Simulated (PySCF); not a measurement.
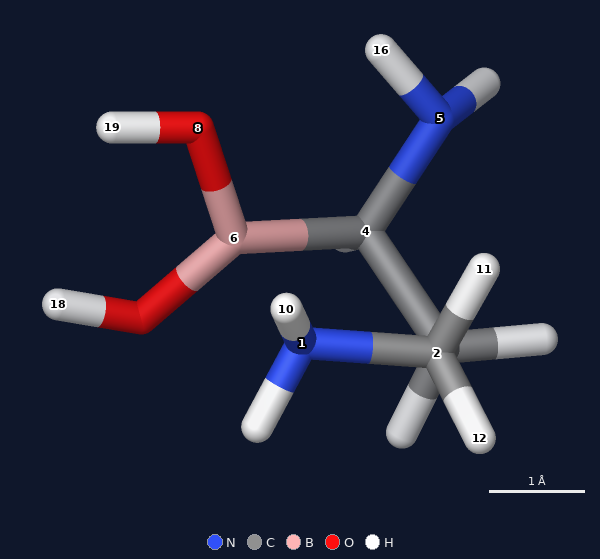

The structure (stick view, seen at a tilt; atoms are numbered from 1 in the order of the input). Bond lengths as drawn: B–C 1.63 Å, B–O 1.40 Å, C–C 1.52 to 1.54 Å, C–H 1.09 to 1.10 Å, C–N 1.46 to 1.47 Å, H–N 1.01 Å and H–O 0.96 Å.

# Excited-state calculation, with input and output: C3H11BN2O2 (charge −2)

The run: excited-state calculation of C3H11BN2O2, charge −2. Method and program: TDDFT wB97X/6-31++G**, vertical, gas phase, core orbitals frozen in the response (PySCF 2.14.0).

Some settings of this run were made unusual or wrong on purpose. The geometry comes from this level: GFN2-xTB.

## Input
```
{"job": {"kind": "uv", "xc": "wB97X", "basis": "6-31++G**", "nstates": 1, "ntriplets": 0, "tda": false, "scf": {"max_cycle": 55}}, "charge": -2, "multiplicity": 1}
N      0.961300    -1.123553     0.298959
C      1.605655     0.185361     0.355627
C      0.907559     1.036742    -0.695988
C     -0.591632     0.862285    -0.404015
N     -0.909888     1.640538     0.799691
B     -0.850718    -0.732345    -0.187573
O     -0.980660    -1.484576    -1.364341
O     -1.590154    -1.089417     0.943820
H      1.304735    -1.671900    -0.481978
H      1.045803    -1.643795     1.163839
H      1.397254     0.622129     1.332062
H      2.688705     0.121237     0.200687
H      1.209692     2.079694    -0.615903
H      1.131070     0.665026    -1.695778
H     -1.160864     1.216322    -1.274189
H     -1.583972     1.130393     1.357196
H     -1.316784     2.536564     0.555855
H     -1.369811    -2.349460    -1.234792
H     -1.907094    -1.991993     0.939361
```

The first line tells a small driver script what to run in PySCF; the rest is the geometry in Å.

Launched with:
```bash
OMP_NUM_THREADS=1 python <driver script> task.json out
```

## Log
```
final grid: 148328 points
cycle   1  E = -405.3046436491  dE =  1.697e+00  |g| = 1.047e+00  |ddm| = 9.575e+00
cycle   2  E = -405.2983936628  dE =  6.250e-03  |g| = 1.286e+00  |ddm| = 6.997e+01
cycle   3  E = -405.6264849447  dE = -3.281e-01  |g| = 8.024e-02  |ddm| = 1.199e+01
cycle   4  E = -405.6314616408  dE = -4.977e-03  |g| = 5.072e-02  |ddm| = 1.477e+01
cycle   5  E = -405.6328566695  dE = -1.395e-03  |g| = 1.896e-02  |ddm| = 7.509e+00
cycle   6  E = -405.6335187848  dE = -6.621e-04  |g| = 9.641e-03  |ddm| = 7.848e+00
cycle   7  E = -405.6337416719  dE = -2.229e-04  |g| = 4.930e-03  |ddm| = 4.719e+00
cycle   8  E = -405.6338213617  dE = -7.969e-05  |g| = 2.778e-03  |ddm| = 3.441e+00
cycle   9  E = -405.6338386250  dE = -1.726e-05  |g| = 1.236e-03  |ddm| = 1.772e+00
cycle  10  E = -405.6338417181  dE = -3.093e-06  |g| = 4.931e-04  |ddm| = 9.173e-01
cycle  11  E = -405.6338420971  dE = -3.790e-07  |g| = 1.438e-04  |ddm| = 4.171e-01
cycle  12  E = -405.6338421305  dE = -3.336e-08  |g| = 5.830e-05  |ddm| = 1.205e-01
cycle  13  E = -405.6338421429  dE = -1.245e-08  |g| = 2.971e-05  |ddm| = 6.919e-02
cycle  14  E = -405.6338421452  dE = -2.343e-09  |g| = 1.552e-05  |ddm| = 2.868e-02
cycle  15  E = -405.6338421458  dE = -5.384e-10  |g| = 8.690e-06  |ddm| = 1.290e-02
converged SCF energy = -405.6338421458

Static polarisability (au): isotropic 1943.026, principal 1458.891 2052.779 2317.409

Singlet excitations
state   eV       nm        f      main configurations
  1   0.5460   2270.8   0.26631   H->L 0.99
```

## What the run reported

| quantity | value |
| --- | --- |
| outcome | converged |
| total energy | −405.633842 hartree |
| HOMO | 3.30 eV |
| LUMO | 5.51 eV |
| mean polarisability | 1943.03 a.u. |
| lowest excitation | 0.55 eV |
| hardware | 1 CPU thread, shared host |
| wall time | 81 s |
| peak memory | 1 GiB |

## Diagnosis

Some settings of this run were drawn to be unusual or wrong. It converged; results that depend on the unusual settings are not reference values. The highest filled orbital lies above zero: either the extra electron isn't bound at this level, or the self-interaction error of the functional lifts the level.

Hardware used: one thread of Arm Neoverse N1. The machine was shared with other jobs.
